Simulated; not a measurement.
# ScAs (model cell, started as wurtzite): phonons and vibrational spectra

Aim: the vibrations of ScAs (model cell, started as wurtzite), their spectra, and whether the structure is stable.

Method: DFT PBEsol, scalar-relativistic, plane waves, norm-conserving pseudopotentials.

The structure was built from a prototype and need not be the compound's stable phase.

## (1) Starting point

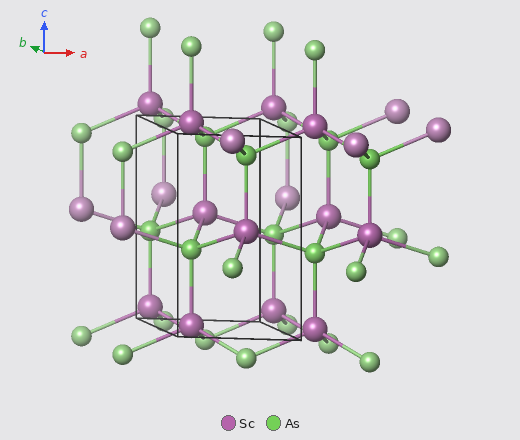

The starting structure, seen slightly off an axis (scandium purple, arsenic green). 2×2×1 cells are drawn. Some periodic images of atoms are drawn too.

## (2) Relaxation, k-mesh 6×6×4, smearing width 0.02 eV

Harmonic phonons are second derivatives at a point where the forces vanish, and they are wanted at zero stress, so atoms and cell are relaxed first.

input.yaml reads:

```yaml
crystal:
  lattice:
    - [4.29036, 0.0, 0.0]
    - [-2.14518, 3.71556, 0.0]
    - [0.0, 0.0, 7.00616]
  atoms:
    - { symbol: Sc, position: [0.333333, 0.666667, 0.0] }
    - { symbol: Sc, position: [0.666667, 0.333333, 0.5] }
    - { symbol: As, position: [0.333333, 0.666667, 0.375] }
    - { symbol: As, position: [0.666667, 0.333333, 0.875] }
kpoints:
  mp_grid: { grid: [6, 6, 4] }
hamiltonian:
  xc: pbesol
  pseudopotentials: { kind: nc }
scf:
  occupations: { method: gaussian, width: 0.02 }
output:
  forces: true
  stress: true
  eigenvalues: true
  write_density: true
  write_potential: true
  elf: true
  volumetric_format: npy
relax:
  adjacent_minimum: "off"
  f_tol: 0.005
  max_steps: 80
  cell: { stress_tol: 0.05 }
```

Command:

```console
$ dft run input.yaml --threads 4 --pin off --max-ram 10240MiB --backend cpu --events-out ev --progress --plain --runs-dir out
```

Numbers of over 12 decimals in the logs are rounded to 6 here.

What it wrote:

```text
Warning: the atoms were moved onto the symmetric positions of the space group found under crystal.symmetry.tolerance 1.0e-5 (fractional; no operation is sought that the atoms, as they stand in a round, miss by more than twice it, and no atom is moved by as much as it), and the run uses the moved positions. Before a round's move an operation carried an atom to 4.29e-6 Å from where it should land, the largest such dist [...]
Engine: dft, aarch64-unknown-linux-gnu
Pseudopotentials: kind: nc
Pseudopotential: Sc, nc, valence charge 11, recommended cutoff 1061.244064 eV (normal), Sc.nc.paw (PseudoDojo's, or run here from an input of PseudoDojo's: the run reads no file of this project's for it)
Pseudopotential: As, nc, valence charge 15, recommended cutoff 1142.878222 eV (normal), As.nc.paw (PseudoDojo's, or run here from an input of PseudoDojo's: the run reads no file of this project's for it)
Functional definition: PBEsol
  exchange = pbesol_x
  correlation = pbesol_c
Crystal: 4 atoms, lattice volume = 111.686 Å³
Basis set: ecut = 1142.878222 eV, 9885 PW (Γ), exchange–correlation on 96×96×160 points (8 copies of the dense FFT grid, shifted against one another)
Bands: 32, of which v1, the nominal top of the filled ones, is band 26 counted from 1 (25 counted from 0)
Symmetry: 12 space group operations
Space group: P63mc (ITA 186), of the structure as read, at distance tolerance 4.8e-5 Å
k-points: 21 of 144 (time reversal used)
Non-local potential: Sc, projectors of the file, l = 0: 2, l = 1: 2, l = 2: 2
Non-local potential: As, projectors of the file, l = 0: 2, l = 1: 2, l = 2: 2
Initial density: superposition of atomic densities (chi_scale 0.1, normalization cell, long waves kept (reshape's long-wave potential 0.00 eV rms))
Initial wavefunctions: pseudopotential atomic-orbital guess
Functional: x = pbesol(κ = 0.804, μ = 0.123457), c = pbesol(β = 0.046)
SCF iter   1: F=—  HF=-8399.185941 eV  |F-HF|=—  |Δ(HF+E_count)|=         —  Δρ=4.66e-2  dr2=2.01e0  ethr=3.10e-3  ⟨swp⟩=6.7  Hψ=2692  notcnv=0
preconditioner: auto → Resta (q_TF=auto, 2.402 Å⁻¹)  ε∞=8.1  [insulator: Δε(μ)=1.463 eV  Ē_g=5.272 eV  σ=0.020 eV  W_gap=1.00  n_scr=22 (ndim 8)  ℏωp=14.1 eV  f_vac=0.000  D(μ)=0.00/eV (n_scr^D=0)  ε∞_Penn≈8.1]
SCF iter   2: F=—  HF=-8398.738205 eV  |F-HF|=—  |Δ(HF+E_count)|=   4.48e-1  Δρ=2.25e-2  dr2=5.19e-1  ethr=3.10e-3  ⟨swp⟩=3.5  Hψ=1161  notcnv=0  defer=30
SCF iter   3: F=—  HF=-8398.639302 eV  |F-HF|=—  |Δ(HF+E_count)|=   9.89e-2  Δρ=8.38e-3  dr2=9.89e-2  ethr=9.98e-4  ⟨swp⟩=2.4  Hψ=1159  notcnv=0  defer=30
SCF iter   4: F=—  HF=-8398.626617 eV  |F-HF|=—  |Δ(HF+E_count)|=   1.27e-2  Δρ=1.96e-3  dr2=7.21e-3  ethr=1.90e-4  ⟨swp⟩=2.9  Hψ=919  notcnv=0  defer=30
SCF iter   5: F=—  HF=-8398.628293 eV  |F-HF|=—  |Δ(HF+E_count)|=   1.68e-3  Δρ=7.46e-4  dr2=7.06e-4  ethr=1.39e-5  ⟨swp⟩=2.0  Hψ=1025  notcnv=0  defer=30
SCF iter   6: F=—  HF=-8398.628836 eV  |F-HF|=—  |Δ(HF+E_count)|=   5.43e-4  Δρ=2.95e-4  dr2=5.57e-5  ethr=1.36e-6  ⟨swp⟩=2.0  Hψ=1064  notcnv=0  defer=30
SCF iter   7: F=—  HF=-8398.629161 eV  |F-HF|=—  |Δ(HF+E_count)|=   3.25e-4  Δρ=5.96e-5  dr2=4.18e-6  ethr=1.07e-7  ⟨swp⟩=2.0  Hψ=1218  notcnv=0  defer=30
SCF iter   8: F=—  HF=-8398.629165 eV  |F-HF|=—  |Δ(HF+E_count)|=   4.33e-6  Δρ=2.02e-5  dr2=3.07e-7  ethr=8.04e-9  ⟨swp⟩=2.0  Hψ=884  notcnv=0  defer=30
SCF iter   9: F=-8398.629165 eV  HF=-8398.629165 eV  |F-HF|=1.27e-9  |Δ(HF+E_count)|=   7.79e-8  Δρ=3.80e-6  dr2=1.07e-8  ethr=1.92e-10  ⟨swp⟩=17.3  Hψ=5570  notcnv=0
SCF 1 converged in 9 iterations: F = -8398.629165 eV  dr2 = 1.07e-8
relax step   1: F+E_penalty+E_count = -8398.62916533 eV  Δ(F+E_penalty+E_count) = +0.000e0 eV  max|allowed force component| = 1.548e-1 eV/Å  Δτ_max = 0.0000 Å  P = -1.116 GPa  Ω = 111.686 Å³  (9 SCF iters, dr2 threshold 1.00e-7 eV, accepted)
Crystal: 4 atoms, lattice volume = 108.440 Å³
Basis set: ecut = 1142.878222 eV, 9523 PW (Γ), exchange–correlation on 96×96×160 points (8 copies of the dense FFT grid, shifted against one another)
Initial density: handed on by an earlier stage of this run
Initial wavefunctions: those handed on with the density
iter 1 solved again at ethr=4.52e-5 eV; its pass at ethr=3.10e-3 eV (dr2=2.35e-2 eV) is discarded
SCF iter   1: F=—  HF=-8398.722237 eV  |F-HF|=—  |Δ(HF+E_count)|=         —  Δρ=8.03e-3  dr2=2.27e-2  ethr=4.52e-5  ⟨swp⟩=2.6  Hψ=4976  notcnv=0
preconditioner: auto → Resta (q_TF=auto, 2.414 Å⁻¹)  ε∞=7.2  [insulator: Δε(μ)=1.622 eV  Ē_g=5.725 eV  σ=0.020 eV  W_gap=1.00  n_scr=22 (ndim 8)  ℏωp=14.3 eV  f_vac=0.046  D(μ)=0.00/eV (n_scr^D=0)  ε∞_Penn≈7.2]
SCF iter   2: F=—  HF=-8398.718191 eV  |F-HF|=—  |Δ(HF+E_count)|=   4.05e-3  Δρ=3.91e-3  dr2=4.31e-3  ethr=4.36e-5  ⟨swp⟩=3.9  Hψ=1346  notcnv=0
SCF iter   3: F=—  HF=-8398.718239 eV  |F-HF|=—  |Δ(HF+E_count)|=   4.72e-5  Δρ=7.94e-4  dr2=4.50e-4  ethr=8.29e-6  ⟨swp⟩=2.5  Hψ=1194  notcnv=0
SCF iter   4: F=—  HF=-8398.718325 eV  |F-HF|=—  |Δ(HF+E_count)|=   8.63e-5  Δρ=2.18e-4  dr2=7.59e-5  ethr=8.66e-7  ⟨swp⟩=2.0  Hψ=792  notcnv=0
SCF iter   5: F=—  HF=-8398.718560 eV  |F-HF|=—  |Δ(HF+E_count)|=   2.35e-4  Δρ=7.66e-5  dr2=6.71e-6  ethr=1.46e-7  ⟨swp⟩=2.0  Hψ=1218  notcnv=0
SCF iter   6: F=-8398.718561 eV  HF=-8398.718561 eV  |F-HF|=1.85e-7  |Δ(HF+E_count)|=   6.66e-7  Δρ=1.33e-5  dr2=1.97e-7  ethr=7.69e-10  ⟨swp⟩=10.6  Hψ=5901  notcnv=0
SCF 2 converged in 6 iterations: F = -8398.718561 eV  dr2 = 1.97e-7
relax step   2: F+E_penalty+E_count = -8398.71856098 eV  Δ(F+E_penalty+E_count) = -8.940e-2 eV  max|allowed force component| = 1.885e-1 eV/Å  Δτ_max = 0.0479 Å  P = +0.186 GPa  Ω = 108.440 Å³  energy of the carried Pulay correction = +1.327e-4 eV  (6 SCF iters, dr2 threshold 4.00e-7 eV, accepted)
Crystal: 4 atoms, lattice volume = 107.368 Å³
Basis set: ecut = 1142.878222 eV, 9407 PW (Γ), exchange–correlation on 96×96×160 points (8 copies of the dense FFT grid, shifted against one another)
iter 1 solved again at ethr=9.05e-5 eV; its pass at ethr=3.10e-3 eV (dr2=4.71e-2 eV) is discarded
SCF iter   1: F=—  HF=-8398.900553 eV  |F-HF|=—  |Δ(HF+E_count)|=         —  Δρ=1.16e-2  dr2=4.51e-2  ethr=9.05e-5  ⟨swp⟩=2.4  Hψ=4723  notcnv=0
preconditioner: auto → Resta (q_TF=auto, 2.418 Å⁻¹)  ε∞=7.1  [insulator: Δε(μ)=1.586 eV  Ē_g=5.787 eV  σ=0.020 eV  W_gap=1.00  n_scr=22 (ndim 8)  ℏωp=14.3 eV  f_vac=0.056  D(μ)=0.00/eV (n_scr^D=0)  ε∞_Penn≈7.1]
SCF iter   2: F=—  HF=-8398.892368 eV  |F-HF|=—  |Δ(HF+E_count)|=   8.19e-3  Δρ=5.67e-3  dr2=9.22e-3  ethr=8.68e-5  ⟨swp⟩=2.1  Hψ=1304  notcnv=0
SCF iter   3: F=—  HF=-8398.892090 eV  |F-HF|=—  |Δ(HF+E_count)|=   2.78e-4  Δρ=9.79e-4  dr2=6.93e-4  ethr=1.77e-5  ⟨swp⟩=2.9  Hψ=1239  notcnv=0
SCF iter   4: F=—  HF=-8398.892241 eV  |F-HF|=—  |Δ(HF+E_count)|=   1.52e-4  Δρ=2.82e-4  dr2=1.24e-4  ethr=1.33e-6  ⟨swp⟩=2.0  Hψ=1074  notcnv=0
SCF iter   5: F=—  HF=-8398.892433 eV  |F-HF|=—  |Δ(HF+E_count)|=   1.92e-4  Δρ=1.04e-4  dr2=1.35e-5  ethr=2.39e-7  ⟨swp⟩=2.0  Hψ=958  notcnv=0
SCF iter   6: F=-8398.892436 eV  HF=-8398.892436 eV  |F-HF|=3.48e-7  |Δ(HF+E_count)|=   2.67e-6  Δρ=1.96e-5  dr2=3.99e-7  ethr=7.69e-10  ⟨swp⟩=11.2  Hψ=6063  notcnv=0
SCF 3 converged in 6 iterations: F = -8398.892436 eV  dr2 = 3.99e-7
relax step   3: F+E_penalty+E_count = -8398.89243611 eV  Δ(F+E_penalty+E_count) = -1.739e-1 eV  max|allowed force component| = 3.283e-1 eV/Å  Δτ_max = 0.0754 Å  P = -0.621 GPa  Ω = 107.368 Å³  energy of the carried Pulay correction = +1.774e-4 eV  (6 SCF iters, dr2 threshold 4.00e-7 eV, accepted)
[... from here on, the SCF cycles and remarks between the steps are left out ...]
relax step   4: F+E_penalty+E_count = -8399.16931539 eV  Δ(F+E_penalty+E_count) = -2.769e-1 eV  max|allowed force component| = 4.967e-1 eV/Å  Δτ_max = 0.0840 Å  P = -1.674 GPa  Ω = 105.333 Å³  energy of the carried Pulay correction = +2.634e-4 eV  (7 SCF iters, dr2 threshold 4.00e-7 eV, accepted)
relax step   5: F+E_penalty+E_count = -8399.57087302 eV  Δ(F+E_penalty+E_count) = -4.016e-1 eV  max|allowed force component| = 4.262e-1 eV/Å  Δτ_max = 0.1150 Å  P = -2.526 GPa  Ω = 102.230 Å³  energy of the carried Pulay correction = +3.978e-4 eV  (6 SCF iters, dr2 threshold 4.00e-7 eV, accepted)
relax step   6: F+E_penalty+E_count = -8399.81848445 eV  Δ(F+E_penalty+E_count) = -2.476e-1 eV  max|allowed force component| = 1.746e-1 eV/Å  Δτ_max = 0.0897 Å  P = -0.545 GPa  Ω = 97.817 Å³  energy of the carried Pulay correction = +5.958e-4 eV  (6 SCF iters, dr2 threshold 4.00e-7 eV, accepted)
relax step   7: F+E_penalty+E_count = -8399.82705267 eV  Δ(F+E_penalty+E_count) = -8.568e-3 eV  max|allowed force component| = 3.010e-3 eV/Å  Δτ_max = 0.0255 Å  P = +0.214 GPa  Ω = 96.817 Å³  energy of the carried Pulay correction = +6.418e-4 eV  (5 SCF iters, dr2 threshold 4.00e-7 eV, accepted)
relax step   8: F+E_penalty+E_count = -8399.82776259 eV  Δ(F+E_penalty+E_count) = -7.099e-4 eV  max|allowed force component| = 1.355e-4 eV/Å  Δτ_max = 0.0005 Å  P = -0.022 GPa  Ω = 97.107 Å³  energy of the carried Pulay correction = +6.284e-4 eV  (4 SCF iters, dr2 threshold 4.00e-7 eV, accepted)
relax step   9: F+E_penalty+E_count = -8399.82777602 eV  Δ(F+E_penalty+E_count) = -1.343e-5 eV  max|allowed force component| = 3.308e-6 eV/Å  Δτ_max = 0.0000 Å  P = +0.005 GPa  Ω = 97.076 Å³  energy of the carried Pulay correction = +6.299e-4 eV  (4 SCF iters, dr2 threshold 1.88e-8 eV, accepted)
relax step  10: F+E_penalty+E_count = -8399.83937198 eV  Δ(F+E_penalty+E_count) = -1.160e-2 eV  max|allowed force component| = 3.719e-6 eV/Å  Δτ_max = 0.0000 Å  P = +0.444 GPa  Ω = 97.076 Å³  stress off target by 6.52e-1 GPa  SCF on the basis re-selected at this cell (its energy is not comparable with the rows above)  (5 SCF iters)
relax step  11: F+E_penalty+E_count = -8399.84075846 eV  Δ(F+E_penalty+E_count) = -1.386e-3 eV  max|allowed force component| = 1.524e-4 eV/Å  Δτ_max = 0.0000 Å  P = +0.053 GPa  Ω = 97.649 Å³  energy of the carried Pulay correction = -2.676e-5 eV  (4 SCF iters, dr2 threshold 4.00e-7 eV, accepted)
relax step  12: F+E_penalty+E_count = -8399.84078552 eV  Δ(F+E_penalty+E_count) = -2.706e-5 eV  max|allowed force component| = 1.988e-5 eV/Å  Δτ_max = 0.0000 Å  P = +0.004 GPa  Ω = 97.725 Å³  energy of the carried Pulay correction = -3.030e-5 eV  (4 SCF iters, dr2 threshold 2.06e-8 eV, accepted)
iter 1 solved again at ethr=4.63e-7 eV; its pass at ethr=3.10e-3 eV (dr2=2.41e-4 eV) is discarded
SCF iter   1: F=—  HF=-8399.840948 eV  |F-HF|=—  |Δ(HF+E_count)|=         —  Δρ=8.09e-6  dr2=1.07e-8  ethr=4.63e-7  ⟨swp⟩=3.6  Hψ=4644  notcnv=0
eigensolver tolerance schedule: the retry pair's looser diagonalisation over-reported the residual by 22442.09 of it (diagonalisation noise at an unbounded share of the residual, at the tolerance the schedule requests for it); recorded, not acted on — ethr = c·dr2/N_el stays at c = 1.0e-1
preconditioner: auto → LDOS  [insulator: Δε(μ)=0.239 eV  Ē_g=6.230 eV  σ=0.020 eV  W_gap=0.83  n_scr=22 (ndim 8)  ℏωp=15.0 eV  f_vac=0.078  D(μ)=1.48/eV (n_scr^D=8)  ε∞_Penn≈6.8  β→1.0]
SCF iter   2: F=—  HF=-8399.840818 eV  |F-HF|=—  |Δ(HF+E_count)|=   1.30e-4  Δρ=2.64e-6  dr2=4.58e-9  ethr=2.06e-11  ⟨swp⟩=4.4  Hψ=1994  notcnv=0
SCF iter   3: F=—  HF=-8399.840818 eV  |F-HF|=—  |Δ(HF+E_count)|=  9.24e-10  Δρ=9.96e-7  dr2=4.99e-10  ethr=8.82e-12  ⟨swp⟩=2.0  Hψ=776  notcnv=0
SCF iter   4: F=-8399.840818 eV  HF=-8399.840818 eV  |F-HF|=3.64e-12  |Δ(HF+E_count)|=  6.55e-11  Δρ=1.90e-7  dr2=1.74e-11  ethr=1.00e-12  ⟨swp⟩=6.3  Hψ=4085  notcnv=0
SCF 13 converged in 4 iterations: F = -8399.840818 eV  dr2 = 1.74e-11
relax step  13: F+E_penalty+E_count = -8399.84081790 eV  Δ(F+E_penalty+E_count) = -3.238e-5 eV  max|allowed force component| = 2.046e-5 eV/Å  Δτ_max = 0.0000 Å  P = +0.007 GPa  Ω = 97.725 Å³  stress off target by 1.05e-2 GPa  SCF on the basis re-selected at this cell (its energy is not comparable with the rows above)  (4 SCF iters)
basis re-selected at this cell: Δ(F+E_penalty+E_count) = -3.238e-5 eV, ΔP = +0.002 GPa vs the last step (what re-selecting the basis moved, of the pressure what is left beyond the Pulay correction that the steps carried, after the strain that the cell walked since its last selection, with what the two solves' SCF thresholds leave and, on support functions, any second-order correction that the steps lacked; it is no m [...]
SCF converged after 4 iterations
Free energy (F): -8399.840818 eV
Harris-Foulkes:  -8399.840818 eV  (|F-HF|=3.64e-12)
Internal energy: -8399.840523 eV  (E = F + TS)
E sigma→0 (E₀):  -8399.840670 eV
Entropy (-TS):   -0.000295 eV (-0.074 meV/atom)
Fermi energy:    8.513618 eV
--- Per-component energies (eV) ---
  E_band       = -846.422535
  E_kinetic    = 5104.475372
  E_local      = -7079.620537  (includes V_loc(G=0)·N_el)
  E_nonlocal   = -2712.511587
  E_hartree    = 2579.330129
  E_xc         = -1718.120556
  E_vxc        = -1317.426081  (∫ρ·V_xc dr)
  E_ewald      = -4573.393344
  E_smearing   = -0.000295  (= −TS)
  E_closure    = 0.000000  (closes the sum)
  Σ components = -8399.840818   (vs F -8399.840818, Δ=0.00e0)
--- Forces (eV/Å), atoms counted from 1 ---
  atom   1  Sc    -0.00000000     0.00000000    -0.00002053
  atom   2  Sc    -0.00000000    -0.00000000    -0.00002053
  atom   3  As     0.00000000     0.00000000     0.00002040
  atom   4  As     0.00000000    -0.00000000     0.00002040
  max |Σ_I F_I| component: 2.53e-7 eV/Å
--- Stress (GPa, compression-positive) ---
        0.010519       0.000000      -0.000000
        0.000000       0.010519      -0.000000
       -0.000000      -0.000000      -0.000368
  P = ⅓ Tr σ = 0.0069 GPa (0.069 kbar)
--- Band table (eV; the first three rows and the last of 21) ---
  k-point 0: bands = [... 22 lower, 6.2908, 6.9014, 6.9014, 9.4439, 9.4439, 9.6057, 9.9683, 11.0427, ... 2 higher]
  k-point 1: bands = [... 22 lower, 6.2814, 6.6645, 6.6645, 7.5828, 9.9533, 9.9533, 10.6277, 11.1540, ... 2 higher]
  k-point 2: bands = [... 22 lower, 6.3695, 6.3695, 6.3695, 6.3695, 10.8304, 10.8304, 10.8304, 10.8304, ... 2 higher]
  k-point 20: bands = [... 22 lower, 6.1246, 6.1246, 7.2719, 7.2719, 9.6386, 9.6386, 11.0222, 11.0222, ... 2 higher]
--- Relaxed structure (11 steps of the walk, 11 accepted, 2 SCFs on fresh bases) ---
  F+E_penalty+E_count = -8399.84081790 eV   max|allowed force component| = 2.046e-5 eV/Å   (the final SCF, on the basis selected at the relaxed cell)
  cell:  # Å, volume = 97.7246 Å³
    - [4.599344, 0, -1.0621932887471974e-16]
    - [-2.299672, 3.983149, 5.310966443735987e-17]
    - [-1.7345623407730724e-16, 0, 5.334350]
  atoms:
    - { symbol: Sc, position: [0.333333, 0.666667, -0.062500] }
    - { symbol: Sc, position: [0.666667, 0.333333, 0.437500] }
    - { symbol: As, position: [0.333333, 0.666667, 0.437500] }
    - { symbol: As, position: [0.666667, 0.333333, 0.937500] }
```

It took 96 s on 4 threads of Arm Neoverse V1, shared host; peak memory 0.8 GiB; 6.1 min of CPU time.

The steps of the relaxation:

```
step  energy less that of the first step (eV)  largest force component (eV/Å)  pressure (GPa)  volume (Å³)
   1                                   0.0000                          0.1548           -1.12       111.69
   2                                  -0.0894                          0.1885            0.19       108.44
   3                                  -0.2633                          0.3283           -0.62       107.37
   4                                  -0.5401                          0.4967           -1.67       105.33
   5                                  -0.9417                          0.4262           -2.53       102.23
   6                                  -1.1893                          0.1746           -0.55        97.82
   7                                  -1.1979                          0.0030            0.21        96.82
   8                                  -1.1986                          0.0001           -0.02        97.11
   9                                  -1.1986                          0.0000            0.00        97.08
 10*                                  -1.2102                          0.0000            0.44        97.08
  11                                  -1.2116                          0.0002            0.05        97.65
  12                                  -1.2116                          0.0000            0.00        97.72
 13*                                  -1.2117                          0.0000            0.01        97.72
```

Relaxation steps marked * repeat the geometry before them on a plane-wave basis chosen anew for their cell, so energy and pressure can jump there.

The run keeps the 12 symmetry operations that it works with, so distortions that break them were not tested.

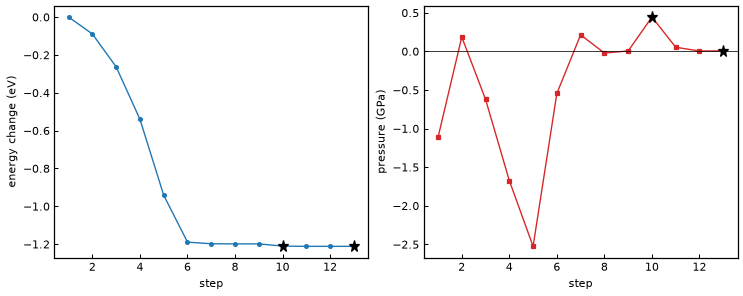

Energy and pressure along the relaxation. Stars mark steps on a basis chosen anew.

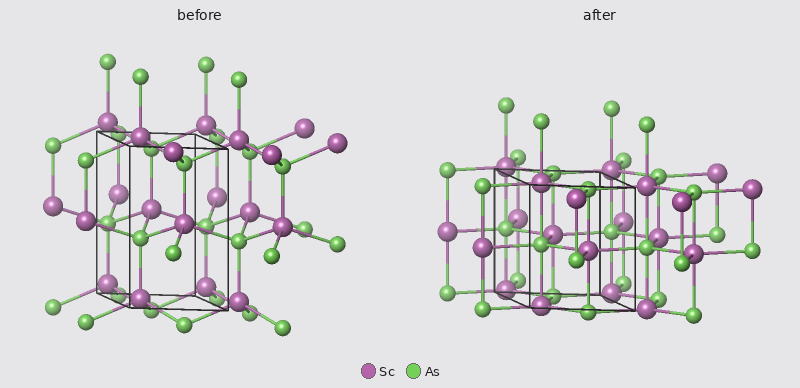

The structure before and after the relaxation, drawn at the same scale.

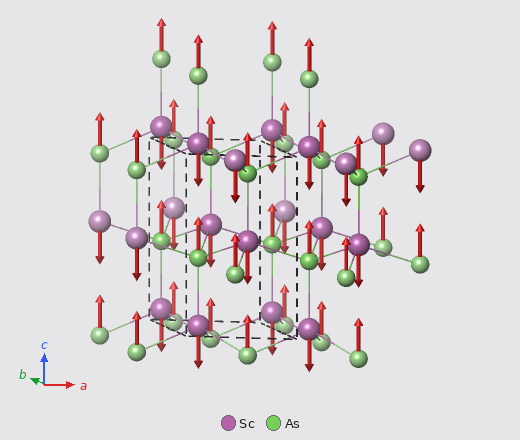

Displacements in the relaxation, exaggerated, measured against the changing cell; the longest in the cell stands for 0.33 Å. 2×2×1 cells are drawn. Some periodic images of atoms are drawn too.

```
     cell as run  before  after   change
           a (Å)   4.290  4.599   +7.2 %
           b (Å)   4.290  4.599   +7.2 %
           c (Å)   7.006  5.334  -23.9 %
volume (Å³/atom)   27.92  24.43  -12.5 %
```

The atoms that moved most (Å, as changes of fractional coordinates times the final cell):

```
atom     dx     dy      dz  length
 As4  0.000  0.000   0.333   0.333
 Sc1  0.000  0.000  -0.333   0.333
 Sc2  0.000  0.000  -0.333   0.333
 As3  0.000  0.000   0.333   0.333
```

This step gave:

```
pressure          : 0.006890 GPa
volume per atom   : 24.43 Å³
gap on the k-mesh : 0 eV
```

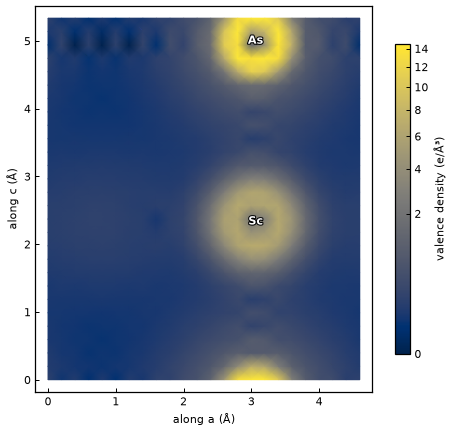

Valence density in the ac plane at fractional y = 0.333, with atoms of Sc and As within 0.2 Å of it. It is the smooth field of the valence electrons, not physical close to the nuclei. The colour scale is stretched toward low values.

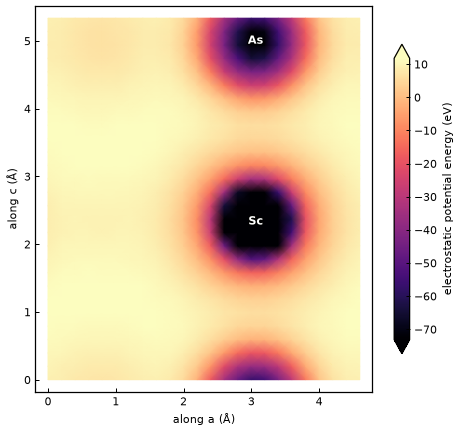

Electrostatic potential energy in the ac plane at fractional y = 0.333, with atoms of Sc and As within 0.2 Å of it. With pseudopotentials it is smooth inside the atoms' cores, unlike the true potential.

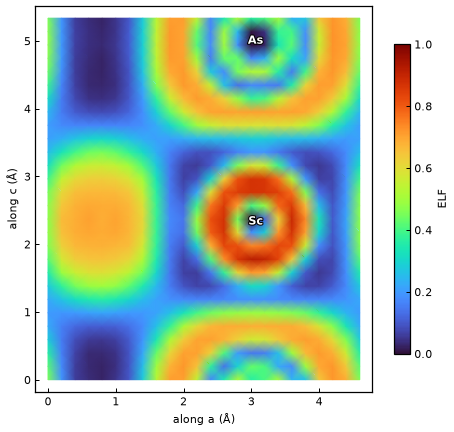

ELF in the ac plane at fractional y = 0.333, with atoms of Sc and As within 0.2 Å of it. It is the smooth field of the valence electrons, not physical close to the nuclei.

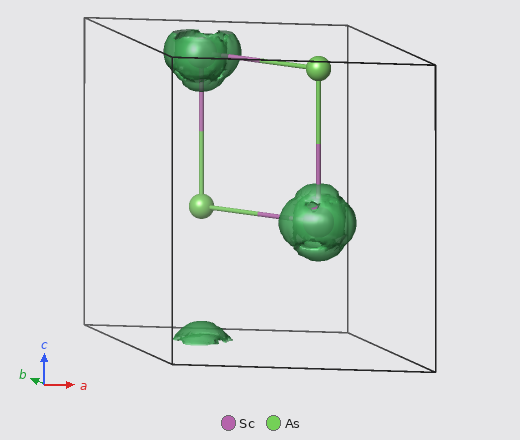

Surface of ELF = 0.84.

In this step the volume went from 27.92 to 24.43 Å³/atom.

[end of part 1 of 2]

[Logs are printed without paths, hosts, clocks, repeated set-up lines and the standing remarks that a program may print on its own settings, such as how far it seeks lower states.]

[Hosts, paths, dates, database ids (printed as entryN), source tags and the programs' standing remarks are cut or masked in the printed files.]
